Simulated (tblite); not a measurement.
# Run report: C$_{6}$H$_{9}$NSi, geometry relaxation

- system: C$_{6}$H$_{9}$NSi
- method: GFN2-xTB geometry optimisation, gas phase (tblite 0.8.0)

It belongs to a series of runs on one base structure; here: C replaced by Si.

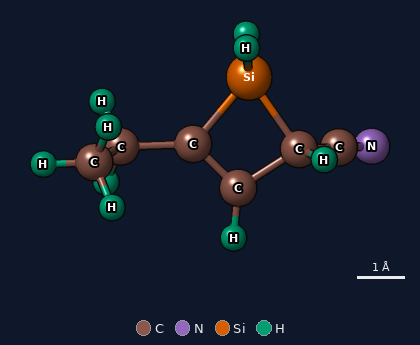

Figure 1. The structure as given in the input (ball-and-stick view, seen at a tilt). Bond lengths as drawn: C–C 1.36 to 1.56 Å, C–H 1.09 to 1.10 Å, C–N 1.16 Å, C–Si 1.87 to 1.88 Å and H–Si 1.49 Å.

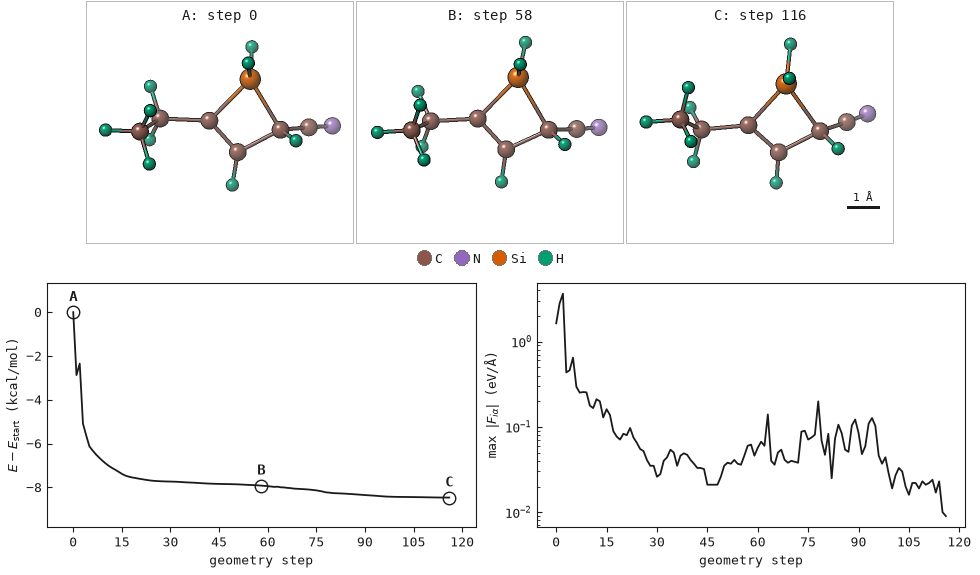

Figure 2. Frames of the relaxation (ball-and-stick view, seen at a tilt) above the curves, on which the letters mark them (steps are counted from 0).

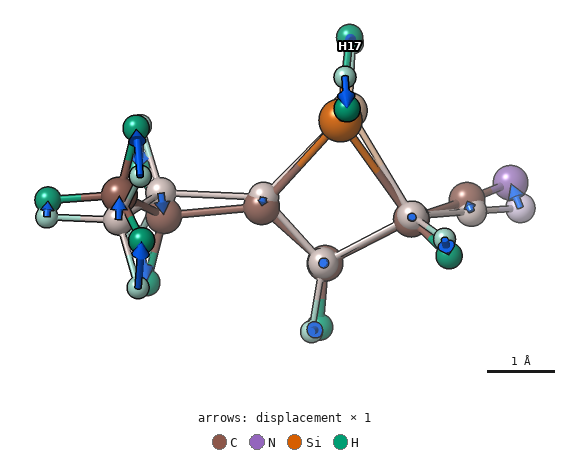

Figure 3. Start (faint) and end (solid) with the displacements as blue arrows, at true length (ball-and-stick view, seen at a tilt). The two geometries are laid on each other by the best rigid fit. The largest move after the best rigid fit is that of H11, 0.90 Å. Largest moves by element: H 0.90 Å, N 0.42 Å, C 0.38 Å, Si 0.37 Å. Distances before and after: C5–Si8 1.880 → 1.956 Å, C2–C3 1.559 → 1.490 Å, C4–C5 1.561 → 1.514 Å, Si8–H16 1.490 → 1.461 Å. Among the angles that change: C3–Si8–H16 112.3° → 118.3°, C6–C5–H15 113.1° → 109.0°, H16–Si8–H17 116.7° → 112.8°. Over 116 geometry steps the energy falls by 8.47 kcal/mol. The largest force component goes from 1.6 to 0.009 eV/Å. (Atoms are counted from 1 in the order of the input.)

These pictures come from the run below.

### Input file
```
{"job": {"kind": "relax", "xc": "GFN2-xTB", "basis": "xTB"}, "charge": 0, "multiplicity": 1}
C      2.591300    -0.193600    -0.062700
C      1.360400     0.162200    -0.908400
C      0.067000     0.112500    -0.039100
C     -0.576800     1.046000     0.714400
C     -1.780800     0.225300     1.275300
C     -3.067200     0.748300     0.863700
N     -4.106100     1.164000     0.566700
Si    -1.230100    -1.215400     0.200800
H      3.494000    -0.156300    -0.673100
H      2.699700     0.510100     0.774500
H      2.494500    -1.199700     0.357900
H      1.275400    -0.546200    -1.734800
H      1.480200     1.161400    -1.315100
H     -0.291700     2.074300     0.940100
H     -1.728800     0.007300     2.340200
H     -0.697200    -2.399100     0.932800
H     -1.991000    -1.489200    -1.049900
```

The first line tells a small driver script what to run in tblite; the rest is the geometry in Å.

Launch command:
```bash
OMP_NUM_THREADS=1 python <driver script> task.json out
```

### Output
```
step      E/eV     max force
  0    -598.16107    2.015
  1    -598.28573    3.176
  2    -598.26292    4.183
  3    -598.38178    0.506
  4    -598.40533    0.509
  5    -598.42711    0.658
  6    -598.43523    0.328
  7    -598.44277    0.259
  8    -598.44925    0.358
  9    -598.45529    0.294
 10    -598.46071    0.223
 11    -598.46566    0.207
 12    -598.46969    0.230
 13    -598.47339    0.224
 14    -598.47731    0.173
 15    -598.48130    0.164
 16    -598.48454    0.161
 17    -598.48669    0.113
 18    -598.48818    0.093
 19    -598.48942    0.086
 20    -598.49057    0.092
 21    -598.49168    0.096
 22    -598.49275    0.111
 23    -598.49377    0.084
 24    -598.49464    0.069
 25    -598.49526    0.059
 26    -598.49569    0.058
 27    -598.49600    0.046
 28    -598.49625    0.036
 29    -598.49646    0.037
 30    -598.49663    0.030
 31    -598.49681    0.033
 32    -598.49705    0.041
 33    -598.49741    0.048
 34    -598.49785    0.058
 35    -598.49823    0.053
 36    -598.49851    0.036
 37    -598.49878    0.047
 38    -598.49914    0.050
 39    -598.49957    0.054
 40    -598.50000    0.047
 41    -598.50034    0.040
 42    -598.50063    0.035
 43    -598.50088    0.035
 44    -598.50109    0.033
 45    -598.50125    0.026
 46    -598.50138    0.026
 47    -598.50152    0.025
 48    -598.50166    0.026
 49    -598.50181    0.028
 50    -598.50197    0.038
 51    -598.50220    0.041
 52    -598.50252    0.049
 53    -598.50288    0.051
 54    -598.50318    0.042
 55    -598.50346    0.042
 56    -598.50378    0.048
 57    -598.50417    0.062
 58    -598.50463    0.063
 59    -598.50512    0.059
 60    -598.50568    0.060
 61    -598.50639    0.072
 62    -598.50716    0.068
 63    -598.50678    0.147
 64    -598.50795    0.049
 65    -598.50820    0.045
 66    -598.50908    0.060
 67    -598.50953    0.057
 68    -598.51054    0.056
 69    -598.51092    0.041
 70    -598.51128    0.044
 71    -598.51159    0.051
 72    -598.51204    0.050
 73    -598.51259    0.103
 74    -598.51331    0.106
 75    -598.51404    0.097
 76    -598.51514    0.088
 77    -598.51646    0.100
 78    -598.51803    0.226
 79    -598.51855    0.076
 80    -598.51940    0.047
 81    -598.51971    0.089
 82    -598.51996    0.032
 83    -598.52029    0.089
 84    -598.52062    0.125
 85    -598.52102    0.098
 86    -598.52146    0.058
 87    -598.52191    0.054
 88    -598.52236    0.117
 89    -598.52283    0.135
 90    -598.52335    0.090
 91    -598.52378    0.059
 92    -598.52416    0.070
 93    -598.52461    0.129
 94    -598.52508    0.142
 95    -598.52564    0.109
 96    -598.52607    0.055
 97    -598.52647    0.053
 98    -598.52662    0.059
 99    -598.52685    0.035
100    -598.52696    0.021
101    -598.52704    0.031
102    -598.52710    0.037
103    -598.52717    0.034
104    -598.52725    0.024
105    -598.52734    0.018
106    -598.52745    0.022
107    -598.52755    0.022
108    -598.52765    0.025
109    -598.52776    0.027
110    -598.52788    0.023
111    -598.52801    0.030
112    -598.52813    0.032
113    -598.52821    0.019
114    -598.52825    0.026
115    -598.52827    0.011
116    -598.52829    0.010
```

### Trajectory as extended XYZ (Å, eV, eV/Å), 6 of the 117 frames kept, from step=0 to step=116
```
17
Properties=species:S:1:pos:R:3:forces:R:3 step=0 energy=-598.16107
C     2.5913   -0.1936   -0.0627   -0.1590   0.0480   0.2460
C     1.3604    0.1622   -0.9084   -0.9510   0.0780   1.2070
C     0.0670    0.1125   -0.0391    0.8380   0.9500  -0.6500
C    -0.5768    1.0460    0.7144    0.4390  -1.2860  -0.2450
C    -1.7808    0.2253    1.2753   -0.5060   1.5590  -0.3820
C    -3.0672    0.7483    0.8637   -0.5750   0.4200   0.4560
N    -4.1061    1.1640    0.5667    1.4020  -0.5800   0.2510
Si   -1.2301   -1.2154    0.2008    0.5950  -1.6360  -1.0150
H     3.4940   -0.1563   -0.6731   -0.0980   0.0090   0.0670
H     2.6997    0.5101    0.7745   -0.0240  -0.1940  -0.3040
H     2.4945   -1.1997    0.3579   -0.0110   0.1920  -0.1280
H     1.2754   -0.5462   -1.7348   -0.1560   0.0400   0.1350
H     1.4802    1.1614   -1.3151    0.0060   0.1800  -0.0500
H    -0.2917    2.0743    0.9401   -0.3380  -0.4240  -0.0230
H    -1.7288    0.0073    2.3402   -0.1940   0.3880   0.0660
H    -0.6972   -2.3991    0.9328   -0.4050   0.2760  -0.2200
H    -1.9910   -1.4892   -1.0499    0.1370  -0.0200   0.5900
17
Properties=species:S:1:pos:R:3:forces:R:3 step=23 energy=-598.49377
C     2.5574   -0.1705   -0.0451    0.0230  -0.0210   0.0260
C     1.3493    0.2267   -0.8942    0.0090  -0.0130  -0.0070
C     0.0822    0.0690   -0.1204   -0.0140   0.0130   0.0150
C    -0.5381    0.9570    0.6659   -0.0160   0.0150   0.0460
C    -1.7400    0.2358    1.2374   -0.0040  -0.0750  -0.0370
C    -2.9969    0.7993    0.8850   -0.0250  -0.0310  -0.0030
N    -4.0198    1.2119    0.5701    0.0670   0.0140   0.0140
Si   -1.1818   -1.3110    0.1697   -0.0210  -0.0290  -0.0070
H     3.4685   -0.1476   -0.6379    0.0000   0.0400  -0.0230
H     2.6712    0.5132    0.7921   -0.0020   0.0060   0.0260
H     2.4338   -1.1764    0.3486   -0.0380  -0.0380   0.0030
H     1.3128   -0.4079   -1.7809   -0.0090  -0.0130  -0.0450
H     1.4634    1.2641   -1.2185   -0.0120   0.0100   0.0160
H    -0.2848    1.9832    0.8821    0.0070   0.0260  -0.0100
H    -1.7005    0.1086    2.3234    0.0110   0.0260  -0.0520
H    -0.8244   -2.4942    0.9524    0.0200   0.0570   0.0140
H    -2.0594   -1.6490   -0.9464    0.0040   0.0130   0.0230
17
Properties=species:S:1:pos:R:3:forces:R:3 step=46 energy=-598.50138
C     2.5328   -0.1963   -0.0480    0.0000  -0.0040   0.0060
C     1.3433    0.2467   -0.9024    0.0200   0.0000   0.0010
C     0.0723    0.0799   -0.1385    0.0130   0.0040  -0.0190
C    -0.5492    0.9592    0.6563    0.0210   0.0010  -0.0030
C    -1.7427    0.2236    1.2259   -0.0040  -0.0010  -0.0030
C    -2.9876    0.8085    0.8702   -0.0180  -0.0070   0.0020
N    -3.9853    1.2769    0.5548   -0.0190  -0.0100  -0.0140
Si   -1.1593   -1.3216    0.1790   -0.0080  -0.0070   0.0100
H     3.4612   -0.1080   -0.6077   -0.0150  -0.0060  -0.0020
H     2.6053    0.4231    0.8432    0.0030  -0.0030   0.0020
H     2.4086   -1.2314    0.2637    0.0060  -0.0060  -0.0140
H     1.3097   -0.3564   -1.8124   -0.0090   0.0140  -0.0010
H     1.4734    1.2942   -1.1866   -0.0080   0.0000   0.0110
H    -0.3059    1.9887    0.8690    0.0050   0.0130   0.0080
H    -1.7066    0.1035    2.3112    0.0110   0.0150   0.0080
H    -0.7256   -2.4470    1.0032    0.0020  -0.0130   0.0210
H    -2.0515   -1.7316   -0.8976    0.0010   0.0110  -0.0110
17
Properties=species:S:1:pos:R:3:forces:R:3 step=70 energy=-598.51128
C     2.5205   -0.3075   -0.1064    0.0050   0.0070   0.0000
C     1.3539    0.3187   -0.8715   -0.0110  -0.0030  -0.0020
C     0.0852    0.1360   -0.1088   -0.0030   0.0020   0.0030
C    -0.5734    1.0271    0.6417   -0.0130  -0.0140   0.0080
C    -1.7495    0.2756    1.2276   -0.0030   0.0160   0.0090
C    -3.0178    0.7577    0.8069    0.0240  -0.0140   0.0170
N    -4.0406    1.1126    0.4300   -0.0310   0.0310  -0.0070
Si   -1.0974   -1.2964    0.2674    0.0050   0.0150   0.0030
H     3.4629   -0.1085   -0.6114   -0.0130  -0.0230  -0.0220
H     2.5734    0.1102    0.8971    0.0150  -0.0180  -0.0120
H     2.3852   -1.3846   -0.0277    0.0020   0.0230   0.0170
H     1.2656   -0.1559   -1.8513    0.0120  -0.0070  -0.0130
H     1.5421    1.3846   -1.0255    0.0020  -0.0010   0.0400
H    -0.3578    2.0704    0.8208   -0.0250  -0.0240  -0.0190
H    -1.7301    0.2153    2.3181   -0.0150   0.0250   0.0010
H    -0.6638   -2.3584    1.1725    0.0340  -0.0100  -0.0090
H    -1.9654   -1.7850   -0.7961    0.0140  -0.0050  -0.0160
17
Properties=species:S:1:pos:R:3:forces:R:3 step=93 energy=-598.52461
C     2.5091   -0.4529   -0.2077    0.0070   0.0130  -0.0090
C     1.3884    0.4219   -0.7652   -0.0210  -0.0120  -0.0160
C     0.1130    0.2067   -0.0252   -0.0220  -0.0210   0.0190
C    -0.6522    1.1027    0.6083    0.0020   0.0030   0.0120
C    -1.7999    0.3151    1.2049    0.0110   0.0050   0.0090
C    -3.0813    0.6921    0.7207   -0.1090   0.0590  -0.0370
N    -4.1128    0.9865    0.3135    0.1010  -0.0470   0.0170
Si   -0.9953   -1.2725    0.3965    0.0390  -0.0080  -0.0130
H     3.4360   -0.2659   -0.7441    0.0080  -0.0280  -0.0190
H     2.6767   -0.2431    0.8456   -0.0270   0.0360   0.0250
H     2.2490   -1.5044   -0.3085    0.0030  -0.0090  -0.0090
H     1.2354    0.1675   -1.8178   -0.0040   0.0060  -0.0190
H     1.6678    1.4780   -0.7127    0.0200  -0.0200   0.0260
H    -0.5256    2.1713    0.6955   -0.0200  -0.0050   0.0200
H    -1.8225    0.3402    2.2970    0.0220  -0.0010   0.0120
H    -0.5196   -2.2615    1.3647   -0.0150   0.0440  -0.0170
H    -1.7732   -1.8696   -0.6823    0.0040  -0.0140  -0.0020
17
Properties=species:S:1:pos:R:3:forces:R:3 step=116 energy=-598.52829
C     2.4771   -0.5030   -0.2514    0.0040  -0.0030   0.0000
C     1.3978    0.4620   -0.7349    0.0030  -0.0050   0.0020
C     0.1192    0.2459   -0.0015    0.0000   0.0010   0.0020
C    -0.6672    1.1334    0.6178   -0.0020  -0.0040   0.0020
C    -1.8073    0.3288    1.2049   -0.0050  -0.0040   0.0020
C    -3.0845    0.6606    0.6780    0.0050  -0.0020  -0.0040
N    -4.1080    0.9034    0.2220   -0.0060   0.0050  -0.0030
Si   -0.9528   -1.2529    0.4340   -0.0030   0.0020  -0.0060
H     3.3990   -0.3549   -0.8084    0.0070  -0.0020   0.0030
H     2.6816   -0.3456    0.8053   -0.0010   0.0040  -0.0050
H     2.1483   -1.5316   -0.3874    0.0020   0.0050  -0.0020
H     1.2271    0.2981   -1.8031   -0.0060   0.0050  -0.0050
H     1.7293    1.4953   -0.6017    0.0030  -0.0010  -0.0050
H    -0.5651    2.2045    0.7037    0.0040  -0.0020   0.0050
H    -1.8509    0.3704    2.2958   -0.0090   0.0030   0.0030
H    -0.4622   -2.1859    1.4459    0.0030  -0.0050   0.0050
H    -1.6883   -1.9166   -0.6358    0.0010   0.0040   0.0070
```

### Summary

| quantity | value |
| --- | --- |
| outcome | converged |
| total energy | −598.5283 eV |
| hardware | 1 CPU thread, shared host |
| wall time | 1.4 s |
| peak memory | 0.18 GiB |

Hardware used: one thread of Arm Neoverse N1. The machine was shared with other jobs.
